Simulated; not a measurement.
## GaN/AlN: band offsets and transmission through a thin layer

Aim: the band alignment of GaN/AlN and what a thin layer of the second crystal passes. The lead is GaN zinc blende(111) and the layer set into it AlN zinc blende(111), on a common net of side 3.217 Å (+0.0 % and +3.4 % against typed lattice constants near PBE's). Layer spacings come from each crystal relaxed along the normal on that net, and the joins take bond lengths estimated from both crystals. The first steps treat the bulk crystals alone. A measured valence offset exists (0.60 eV, GaN higher) and is compared at the end.

Main program and level: unnamed code; PBE DFT, plane waves, PAW files, in the first sound run; inputs show where later runs differ.

**1. The starting structure**

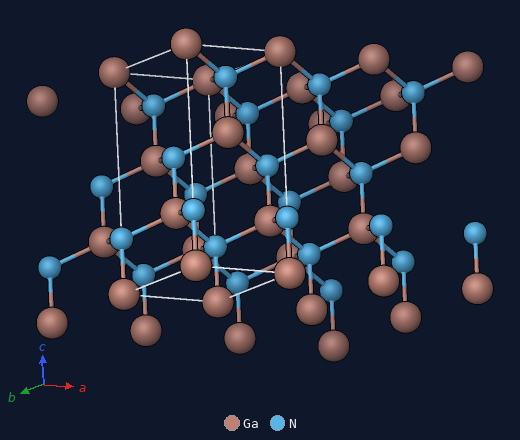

The cell as given, from a free direction (gallium pink, nitrogen blue). 3×2×1 cells are drawn. Bonds to atoms that aren't drawn are left out. Some periodic images of atoms are drawn too.

**2. Relaxing along the normal, strain -0.0001, crystal GaN zinc blende(111)**

The crystal is held to the common net and relaxed along the normal.

input.yaml

```yaml
crystal:
  lattice:
    - [3.217, 0.0, 0.0]
    - [-1.6085, 2.786003724, 0.0]
    - [0.0, 0.0, 7.8814070448]
  atoms:
    - { symbol: Ga, position: [0.0, 0.0, 0.0] }
    - { symbol: "N", position: [0.0, 0.0, 0.25] }
    - { symbol: Ga, position: [0.3333333333, 0.6666666667, 0.3333333333] }
    - { symbol: "N", position: [0.3333333333, 0.6666666667, 0.5833333333] }
    - { symbol: Ga, position: [0.6666666667, 0.3333333333, 0.6666666667] }
    - { symbol: "N", position: [0.6666666667, 0.3333333333, 0.9166666667] }
kpoints:
  mp_grid: { grid: [8, 8, 4] }
scf:
  occupations: { method: fixed }
  max_iter: 120
hamiltonian:
  xc: pbe
output: {}
relax:
  f_tol: 0.01
  max_steps: 40
  cell: { fix: [a, b, angles] }
```

On the command line:

```
$ dft run input.yaml --threads 4 --pin off --max-ram 16384MiB --backend cpu --events-out ev --progress --plain --runs-dir out
```

Numbers of over 12 decimals in the logs are rounded to 6 here.

The log of the run:

```text
Engine: dft, x86_64-unknown-linux-gnu
Pseudopotentials: kind: paw
Pseudopotential: Ga, paw, valence charge 13, recommended cutoff 420 eV (normal), Ga.paw
Pseudopotential: N, paw, valence charge 5, recommended cutoff 420 eV (normal), N.paw
Functional definition: PBE
  parameter kappa = 0.804
  parameter beta = 0.066725
  exchange = pbe_x(kappa = kappa, mu = beta*pi^2/3)
  correlation = pbe_c(beta = beta)
Crystal: 6 atoms, lattice volume = 70.638 Å³
Basis set: ecut = 420 eV, 1395 PW (Γ), exchange–correlation on 48×48×108 points (8 copies of the dense FFT grid, shifted against one another)
Bands: 33, of which v1, the nominal top of the filled ones, is band 27 counted from 1 (26 counted from 0)
Symmetry: 18 space group operations
Space group: R3m (ITA 160), of the structure as read, at distance tolerance 4.1e-5 Å
k-points: 35 of 256 (time reversal used)
Non-local potential: Ga, projectors of the file, l = 0: 2, l = 1: 2, l = 2: 3, l = 3: 1
Non-local potential: N, projectors of the file, l = 0: 2, l = 1: 2, l = 2: 1
PAW form: soft (Blöchl's): semilocal exchange-correlation on the pseudo side does not see the compensation charge
PAW one-centre angular grid: Ga, 590 points (default); XC on 64 Gauss nodes
PAW one-centre angular grid: N, 110 points (default); XC on 64 Gauss nodes
Initial density: superposition of atomic densities (neutral atoms: chi_scale 0, normalization atom), corrected by the library's trained network
Initial wavefunctions: pseudopotential atomic-orbital guess
Functional: x = pbe(κ = 0.804, μ = 0.219515), c = pbe(β = 0.066725)
SCF iter   1: F=—  HF=-12503.722164 eV  |F-HF|=—  |Δ(HF+E_count)|=         —  Δρ=6.66e-4  dr2=1.47e-4  ethr=1.77e-3  ⟨swp⟩=4.8  Hψ=3728  notcnv=0  defer=116
preconditioner: auto → Resta (q_TF=auto, 2.609 Å⁻¹)  ε∞=5.0  [insulator: Δε(μ)=1.531 eV  Ē_g=16.318 eV  n_scr=24 (ndim 8)  ℏωp=32.5 eV  f_vac=0.001  ε∞_Penn≈5.0]
SCF iter   2: F=—  HF=-12503.722843 eV  |F-HF|=—  |Δ(HF+E_count)|=   6.79e-4  Δρ=3.83e-4  dr2=4.19e-5  ethr=2.73e-7  ⟨swp⟩=2.9  Hψ=2644  notcnv=0  defer=135
SCF iter   3: F=—  HF=-12503.722986 eV  |F-HF|=—  |Δ(HF+E_count)|=   1.44e-4  Δρ=1.87e-4  dr2=1.16e-5  ethr=7.75e-8  ⟨swp⟩=2.0  Hψ=1832  notcnv=0  defer=20
automatic band count: iteration 3 solves 32 bands in place of 33: the levels show a gap, and the empty bands left out lie too high to hold charge; the band table lists the bands solved (type scf.n_extra_bands for more)
SCF iter   4: F=—  HF=-12503.723035 eV  |F-HF|=—  |Δ(HF+E_count)|=   4.88e-5  Δρ=4.48e-5  dr2=1.33e-6  ethr=2.14e-8  ⟨swp⟩=2.0  Hψ=2043  notcnv=0  defer=102
SCF iter   5: F=—  HF=-12503.723037 eV  |F-HF|=—  |Δ(HF+E_count)|=   1.62e-6  Δρ=1.64e-5  dr2=1.16e-7  ethr=2.46e-9  ⟨swp⟩=2.0  Hψ=1986  notcnv=0  defer=104
SCF iter   6: F=-12503.723037 eV  HF=-12503.723037 eV  |F-HF|=4.69e-9  |Δ(HF+E_count)|=   1.65e-7  Δρ=4.68e-6  dr2=1.50e-8  ethr=1.85e-10  ⟨swp⟩=4.0  Hψ=3759  notcnv=0
SCF 1 converged in 6 iterations: F = -12503.723037 eV  dr2 = 1.50e-8
  greatest PAW one-centre occupation: 0.995 electrons in one spin orbital (limit 2), on the Ga atom at site 4 (counted from 0), in its partial waves of l = 2
relax step   1: F+E_penalty+E_count = -12503.72303710 eV  Δ(F+E_penalty+E_count) = +0.000e0 eV  max|allowed force component| = 1.246e-3 eV/Å  Δτ_max = 0.0000 Å  P = -0.148 GPa  Ω = 70.638 Å³  fix = [a, b, alpha, beta, gamma]  reactions: a -0.125, b -0.125 GPa  (6 SCF iters, dr2 threshold 1.00e-7 eV, accepted)
Crystal: 6 atoms, lattice volume = 70.609 Å³
Initial density: handed on by an earlier stage of this run
Initial wavefunctions: those handed on with the density
iter 1 solved again at ethr=9.20e-9 eV; its pass at ethr=3.10e-3 eV (dr2=4.97e-6 eV) is discarded
SCF iter   1: F=—  HF=-12503.723127 eV  |F-HF|=—  |Δ(HF+E_count)|=         —  Δρ=9.43e-5  dr2=5.19e-6  ethr=9.20e-9  ⟨swp⟩=2.1  Hψ=4498  notcnv=0
automatic band count: iteration 1 solves 31 bands in place of 33: the levels show a gap, and the empty bands left out lie too high to hold charge; the band table lists the bands solved (type scf.n_extra_bands for more)
preconditioner: auto → Resta (q_TF=auto, 2.609 Å⁻¹)  ε∞=5.3  [insulator: Δε(μ)=1.537 eV  Ē_g=15.599 eV  n_scr=24 (ndim 8)  ℏωp=32.5 eV  f_vac=0.003  ε∞_Penn≈5.3]
SCF iter   2: F=—  HF=-12503.723147 eV  |F-HF|=—  |Δ(HF+E_count)|=   2.06e-5  Δρ=3.51e-5  dr2=4.56e-7  ethr=9.20e-9  ⟨swp⟩=2.0  Hψ=1401  notcnv=0
SCF iter   3: F=—  HF=-12503.723147 eV  |F-HF|=—  |Δ(HF+E_count)|=   4.56e-8  Δρ=1.54e-5  dr2=1.18e-7  ethr=1.74e-10  ⟨swp⟩=4.0  Hψ=3759  notcnv=0
SCF iter   4: F=-12503.723147 eV  HF=-12503.723147 eV  |F-HF|=5.75e-10  |Δ(HF+E_count)|=   8.08e-9  Δρ=2.73e-6  dr2=4.62e-9  ethr=1.74e-10  ⟨swp⟩=4.0  Hψ=3651  notcnv=0
SCF 2 converged in 4 iterations: F = -12503.723147 eV  dr2 = 4.62e-9
relax step   2: F+E_penalty+E_count = -12503.72314721 eV  Δ(F+E_penalty+E_count) = -1.101e-4 eV  max|allowed force component| = 2.046e-3 eV/Å  Δτ_max = 0.0002 Å  P = -0.076 GPa  Ω = 70.609 Å³  energy of the carried Pulay correction = +9.036e-5 eV  fix = [a, b, alpha, beta, gamma]  reactions: a -0.091, b -0.091 GPa  (4 SCF iters, dr2 threshold 9.37e-8 eV, accepted)
Initial wavefunctions: pseudopotential atomic-orbital guess (no wavefunctions were taken with the density)
iter 1 solved again at ethr=1.66e-8 eV; its pass at ethr=3.10e-3 eV (dr2=8.96e-6 eV) is discarded
SCF iter   1: F=—  HF=-12503.723064 eV  |F-HF|=—  |Δ(HF+E_count)|=         —  Δρ=3.73e-6  dr2=5.81e-9  ethr=1.66e-8  ⟨swp⟩=3.1  Hψ=6981  notcnv=0  defer=136
preconditioner: auto → Resta (q_TF=auto, 2.609 Å⁻¹)  ε∞=5.0  [insulator: Δε(μ)=1.536 eV  Ē_g=16.326 eV  n_scr=24 (ndim 8)  ℏωp=32.5 eV  f_vac=0.003  ε∞_Penn≈5.0]
SCF iter   2: F=—  HF=-12503.723087 eV  |F-HF|=—  |Δ(HF+E_count)|=   2.32e-5  Δρ=2.13e-6  dr2=2.21e-9  ethr=1.08e-11  ⟨swp⟩=2.7  Hψ=2115  notcnv=0  defer=55
SCF iter   3: F=—  HF=-12503.723087 eV  |F-HF|=—  |Δ(HF+E_count)|=   1.19e-9  Δρ=1.17e-6  dr2=7.95e-10  ethr=4.09e-12  ⟨swp⟩=2.3  Hψ=2061  notcnv=0  defer=55
SCF iter   4: F=-12503.723087 eV  HF=-12503.723087 eV  |F-HF|=1.82e-11  |Δ(HF+E_count)|=  8.99e-10  Δρ=2.77e-7  dr2=2.73e-11  ethr=1.00e-12  ⟨swp⟩=2.9  Hψ=4488  notcnv=0
SCF 3 converged in 4 iterations: F = -12503.723087 eV  dr2 = 2.73e-11
relax step   3: F+E_penalty+E_count = -12503.72308727 eV  Δ(F+E_penalty+E_count) = +5.995e-5 eV  max|allowed force component| = 2.029e-3 eV/Å  Δτ_max = 0.0000 Å  P = -0.078 GPa  Ω = 70.609 Å³  fix = [a, b, alpha, beta, gamma]  reactions: a -0.092, b -0.092 GPa  stress off target by 4.87e-2 GPa on what of the cell is left free  SCF on the basis re-selected at this cell (its energy is not comparable with the rows above)  (4 SCF iters)
basis re-selected at this cell: Δ(F+E_penalty+E_count) = +5.995e-5 eV, ΔP = -0.002 GPa vs the last step (what re-selecting the basis moved, of the pressure what is left beyond the Pulay correction that the steps carried, after the strain that the cell walked since its last selection, with what the two solves' SCF thresholds leave and, on support functions, any second-order correction that the steps lacked; it is no m [...]
SCF converged after 4 iterations
Free energy (F): -12503.723087 eV
Harris-Foulkes:  -12503.723087 eV  (|F-HF|=1.82e-11)
Internal energy: -12503.723087 eV  (E = F + TS)
E sigma→0 (E₀):  -12503.723087 eV
Fermi energy:    9.233075 eV
--- Per-component energies (eV) ---
  E_band       = -37.113129
  E_kinetic    = 737.952329
  E_local      = -5915.418322  (includes V_loc(G=0)·N_el)
  E_nonlocal   = 1422.688785
  E_hartree    = 2715.370454
  E_xc         = -385.197040
  E_vxc        = -400.807330  (∫ρ·V_xc dr)
  E_paw        = -6360.963702  (= ΣΔE_a)
  E_vpaw       = -1312.269544  (= ΣTr[D̂ρ^β])
  E_aug_tail   = 0.000095  (compensation charges beyond the density's cutoff)
  E_ewald      = -4718.155687
  E_smearing   = -0.000000  (= −TS)
  E_closure    = -0.000000  (closes the sum)
  Σ components = -12503.723087   (vs F -12503.723087, Δ=0.00e0)
--- Forces (eV/Å), atoms counted from 1 ---
  atom   1  Ga    -0.00000000     0.00000000     0.00202836
  atom   2  N     -0.00000000    -0.00000000    -0.00202870
  atom   3  Ga     0.00000000     0.00000000     0.00202836
  atom   4  N      0.00000000    -0.00000000    -0.00202870
  atom   5  Ga     0.00000000     0.00000000     0.00202836
  atom   6  N     -0.00000000    -0.00000000    -0.00202870
  max |Σ_I F_I| component: 1.05e-6 eV/Å
--- Stress (GPa, compression-positive) ---
       -0.092186       0.000000       0.000000
       -0.000000      -0.092186       0.000000
        0.000000       0.000000      -0.048671
  P = ⅓ Tr σ = -0.0777 GPa (-0.777 kbar)
--- Relaxed structure (2 steps of the walk, 2 accepted, 1 SCFs on fresh bases) ---
  F+E_penalty+E_count = -12503.72308727 eV   max|allowed force component| = 2.029e-3 eV/Å   (the final SCF, on the basis selected at the relaxed cell)
  cell:  # Å, volume = 70.6088 Å³
    - [3.217000, 0, 0]
    - [-1.608500, 2.786004, 0]
    - [0, 0, 7.878188]
  atoms:
    - { symbol: Ga, position: [0, 0, -2.3200637624114523e-5] }
    - { symbol: N, position: [0, 0, 0.250023] }
    - { symbol: Ga, position: [0.333333, 0.666667, 0.333310] }
    - { symbol: N, position: [0.333333, 0.666667, 0.583357] }
    - { symbol: Ga, position: [0.666667, 0.333333, 0.666643] }
    - { symbol: N, position: [0.666667, 0.333333, 0.916690] }
```

Run time: 3.5 s. Hardware: 4 threads of AMD EPYC 9R14 (Zen 4), shared host; peak memory 0.44 GiB; 9.8 s of CPU time.

Little changed from the start: no atom moved by 0.005 Å and no cell edge by 0.1 %.

This step gave:

```yaml
free_energy: -12503.7231 eV
fermi_energy: 9.233 eV
pressure: -0.07768 GPa
```

**3. Band edges, strain -0.0001, crystal GaN zinc blende(111)**

The band edges of this cell are searched, off the mesh as well.

input.yaml

```yaml
crystal:
  lattice:
    - [3.217, 0.0, 0.0]
    - [-1.6085, 2.786003724, 0.0]
    - [0.0, 0.0, 7.8781877498]
  atoms:
    - { symbol: Ga, position: [0.0, 0.0, -2.32006e-05] }
    - { symbol: "N", position: [0.0, 0.0, 0.2500232006] }
    - { symbol: Ga, position: [0.3333333333, 0.6666666667, 0.3333101327] }
    - { symbol: "N", position: [0.3333333333, 0.6666666667, 0.583356534] }
    - { symbol: Ga, position: [0.6666666667, 0.3333333333, 0.666643466] }
    - { symbol: "N", position: [0.6666666667, 0.3333333333, 0.9166898673] }
kpoints:
  mp_grid: { grid: [12, 12, 4] }
  band_path: { path: [VBM, CBM], npoints: 24 }
scf:
  occupations: { method: fixed }
  max_iter: 120
hamiltonian:
  xc: pbe
output:
  eigenvalues: true
checkpoint:
  write: GaN.run
  compress: false
  write_wavefunctions: false
```

The log of the run:

```text
[...]
Crystal: 6 atoms, lattice volume = 70.609 Å³
Basis set: ecut = 420 eV, 1395 PW (Γ)
Bands: 33, of which v1, the nominal top of the filled ones, is band 27 counted from 1 (26 counted from 0)
Symmetry: 18 space group operations
[...]
k-points: 69 of 576 (time reversal used)
[...]
SCF iter   1: F=—  HF=-12503.723375 eV  |F-HF|=—  |Δ(HF+E_count)|=         —  Δρ=6.76e-4  dr2=1.59e-4  ethr=1.77e-3  ⟨swp⟩=4.9  Hψ=7329  notcnv=0  defer=213
[...]
SCF iter   6: F=-12503.724211 eV  HF=-12503.724211 eV  |F-HF|=6.33e-9  |Δ(HF+E_count)|=   1.77e-7  Δρ=4.80e-6  dr2=1.58e-8  ethr=1.85e-10  ⟨swp⟩=7.4  Hψ=6609  notcnv=0
SCF 1 converged in 6 iterations: F = -12503.724211 eV  dr2 = 1.58e-8
[...]
NSCF: frozen V_eff on 34 k-points
[...]
SCF converged after 6 iterations
Free energy (F): -12503.724211 eV
[...]
Internal energy: -12503.724211 eV  (E = F + TS)
E sigma→0 (E₀):  -12503.724211 eV
Fermi energy:    9.232817 eV
[...]
--- Band table (eV; the first three rows and the last of 69) ---
  k-point 0: bands = [... 23 lower, 8.5048, 9.2307, 9.2307, 9.2328, 10.7694, 13.5096, 13.5096, 17.7195, ... 2 higher]
  k-point 1: bands = [... 23 lower, 8.7278, 8.7278, 9.1581, 9.1581, 11.4544, 13.1169, 13.6495, 17.7717, ... 2 higher]
  k-point 2: bands = [... 23 lower, 8.9686, 8.9686, 8.9686, 8.9686, 12.3989, 12.3989, 13.6766, 17.8128, ... 2 higher]
  k-point 68: bands = [... 23 lower, 5.6266, 6.9466, 6.9466, 6.9466, 15.6935, 15.6935, 15.6935, 16.5105, ... 2 higher]
```

Elapsed: 4.2 s, on 4 threads; peak memory 0.46 GiB; 15 s of CPU time.

In the SCF lines HF is the Harris–Foulkes energy and dr2 the Hartree energy of the density residual, in eV; the loop may stop once dr2 is under the threshold and the program's other checks hold. Hψ counts applications of the Hamiltonian.

Numbers from this step:

* free energy: -12503.7242 eV
* gap on the k-mesh: 1.537 eV
* gap on path: 1.537 eV, by band count; negative where bands overlap
* edge places on path: 0, 0 1/A along the path

Levels at VBM (eV): -5.26, -5.26, -0.73, -0.73, -0.73, -0.73, 0.00, 0.00, 0.00, 1.54, 4.28, 4.28.

The searched edges give 1.54 eV, as on the mesh.

(Part 1 of 6 ends here.)

[Logs are printed without paths, hosts, clocks, repeated set-up lines and the standing remarks that a program may print on its own settings, such as how far it seeks lower states.]

[Hosts, paths, dates, database ids (printed as entryN), source tags and the programs' standing remarks are cut or masked in the printed files.]
